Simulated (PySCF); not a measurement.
# One shape, several levels: doublet LiBr+

We compute a comparison of 6 runs (U-r2SCAN/aug-cc-pVTZ, U-wB97X/aug-cc-pVTZ, UB3LYP/aug-cc-pVTZ, UBLYP/aug-cc-pVTZ, UPBE0/aug-cc-pVTZ, UCCSD(T)/aug-cc-pVTZ) of doublet LiBr+. The job is set up through a Python script.

The calculation is run with PySCF 2.14.0.

1 further run of the same task is left out (set aside as unsound or not needed).

## 1. The structure to begin with

The species is LiBr+ (2 atoms), meant as a doublet with charge +1. As SMILES of the parent species, `[Li][Br]`. The shape is that of a PBE0-D4/def2-TZVP optimisation. That shape belongs to the parent species and isn't relaxed for this state.

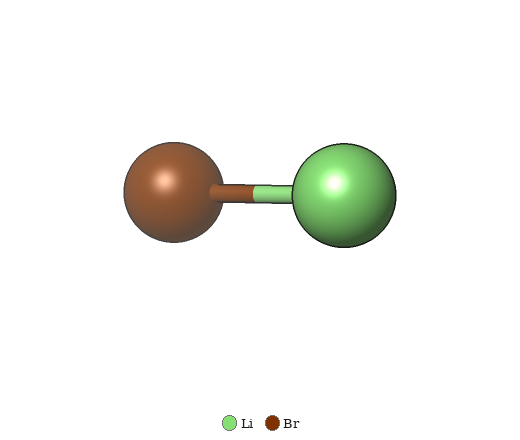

The structure, seen from a chosen angle (lithium green, bromine brown).

## 2. The energy at U-r2SCAN/aug-cc-pVTZ (run 1)

The input, run.py:

```python
from pyscf import gto, dft

mol = gto.Mole()
mol.atom = [
    ('Li', (-0.910300, 0.277700, -0.476100)),
    ('Br', (0.939700, -0.337900, 0.480100)),
]
mol.charge = 1
mol.basis = 'aug-cc-pvtz'
mol.max_memory = 1860
mol.spin = 1
mol.verbose = 3
mol.build()

mf = dft.UKS(mol, xc='r2scan')
mf.conv_tol = 1e-10
mf.grids.level = 5
mf.kernel()
if not mf.converged:
    mf = mf.newton().run(mf.mo_coeff, mf.mo_occ)

energy = mf.e_tot
print('E(%s) = %.9f' % ('R2SCAN', energy))
```

Run with:

```
$ OMP_NUM_THREADS=1 python run.py
```

The program printed:

```text
converged SCF energy = -2581.43250860812  <S^2> = 0.75473179  2S+1 = 2.0047262
E(R2SCAN) = -2581.432508608
```

It took 24 s on 1 thread of Arm Neoverse V2, shared host; peak memory 0.58 GiB.

## 3. A single-point energy at U-wB97X/aug-cc-pVTZ (run 2)

The input, input.py:

```python
from pyscf import gto, dft

molecule = gto.Mole()
molecule.atom = 'Li -0.910300 0.277700 -0.476100; Br 0.939700 -0.337900 0.480100'
molecule.charge = 1
molecule.max_memory = 1860
molecule.basis = 'aug-cc-pvtz'
molecule.verbose = 4
molecule.spin = 1
molecule.build()

ks = dft.UKS(molecule, xc='wb97x')
ks.conv_tol = 1e-10
ks.grids.level = 5
ks.kernel()
if not ks.converged:
    ks = ks.newton().run(ks.mo_coeff, ks.mo_occ)

e_tot = ks.e_tot
print(f'total energy: {e_tot:.8f} hartree')
```

Run with:

```
$ OMP_NUM_THREADS=1 python input.py
```

The program printed:

```text
PySCF version 2.14.0

[INPUT] num. atoms = 2
[INPUT] num. electrons = 37
[INPUT] charge = 1
[INPUT] spin (= nelec alpha-beta = 2S) = 1
[INPUT] symmetry False subgroup None
[INPUT] Mole.unit = angstrom
[INPUT] Symbol           X                Y                Z      unit          X                Y                Z       unit  Magmom
[INPUT]  1 Li    -0.910300000000   0.277700000000  -0.476100000000 AA   -1.720217691192   0.524776944792  -0.899698607905 Bohr   0.0
[INPUT]  2 Br     0.939700000000  -0.337900000000   0.480100000000 AA    1.775775639254  -0.638538457491   0.907257512404 Bohr   0.0

nuclear repulsion = 25.5866589896892
number of shells = 27
number of NR pGTOs = 186
number of NR cGTOs = 105
basis = aug-cc-pvtz
ecp = {}

[... 32 lines left out ...]
WARN: beta  nocc = 18  HOMO -0.407591790402075 >= LUMO -0.407591395253493
[... 38 lines left out ...]
converged SCF energy = -2581.48422494647  <S^2> = 0.75264428  2S+1 = 2.0026425
total energy: -2581.48422495 hartree
```

Run time: 26 s. Hardware: 1 thread of Arm Neoverse V2, shared host; peak memory 0.53 GiB.

Runs 3 to 5 aren't shown in full; the table further down has their settings and results.

## 4. The energy at UCCSD(T)/aug-cc-pVTZ (run 6)

The input, input.xyz:

```xyz
2
BrLi
Li    -0.910300     0.277700    -0.476100
Br     0.939700    -0.337900     0.480100
```

The input, run.py:

```python
from pyscf import gto, cc

mol = gto.Mole()
mol.atom = 'input.xyz'
mol.max_memory = 1860
mol.charge = 1
mol.verbose = 3
mol.basis = 'aug-cc-pvtz'
mol.spin = 1
mol.build()

mf = mol.UHF()
mf.conv_tol = 1e-10
mf.kernel()
if not mf.converged:
    mf = mf.newton().run(mf.mo_coeff, mf.mo_occ)

mycc = cc.CCSD(mf, frozen=9)
mycc.kernel()
e_t = mycc.ccsd_t()
e_final = mycc.e_tot + e_t
print('E = %.10f Eh' % e_final)
```

Run with:

```
$ OMP_NUM_THREADS=1 python run.py
```

The program printed:

```text
converged SCF energy = -2579.69277679372  <S^2> = 0.75937561  2S+1 = 2.0093537
E(UCCSD) = -2579.926664011165  E_corr = -0.2338872174423014
UCCSD(T) correction = -0.00693832535141937
E = -2579.9336023365 Eh
```

Wall time 3.4 min (1 thread of Arm Neoverse V2, shared host); peak memory 3.8 GiB.

## 5. All runs side by side

```tsv
run	level	integration grid	frozen core orbitals	energy (Eh)	HOMO energy (eV)	LUMO energy (eV)	⟨S²⟩	wall time
1	U-r2SCAN/aug-cc-pVTZ	5	–	-2581.432509	-13.93	-13.00	0.755	24 s
2	U-wB97X/aug-cc-pVTZ	5	–	-2581.484225	-17.32	-9.91	0.753	26 s
3	UB3LYP/aug-cc-pVTZ	5	–	-2581.488672	-14.70	-12.57	0.752	12 s
4	UBLYP/aug-cc-pVTZ	5	–	-2581.479084	-13.48	-13.42	0.752	15 s
5	UPBE0/aug-cc-pVTZ	5	–	-2581.136132	-14.95	-12.11	0.754	13 s
6	UCCSD(T)/aug-cc-pVTZ	–	9	-2579.933602	-17.96	-7.34	0.759	3.4 min
```

## 6. Results

| quantity | value |
| --- | --- |
| run 6: total energy | -2579.93360 Eh |
| run 6: HOMO energy (Hartree–Fock orbitals) (highest over α and β) | -17.96 eV |
| run 6: LUMO energy (Hartree–Fock orbitals) (lowest over α and β) | -7.34 eV |
| run 6: correlation energy (9 core orbitals frozen) | -240.8 mEh |
| run 6: (T) correction | -6.94 mEh |
| run 6: ⟨S²⟩ of the reference determinant | 0.759 |
| run 6: T1 diagnostic | 0.005 |

In words: Totals of different functionals can't be ranked against each other. All runs together took 4.9 min, the longest 3.4 min.
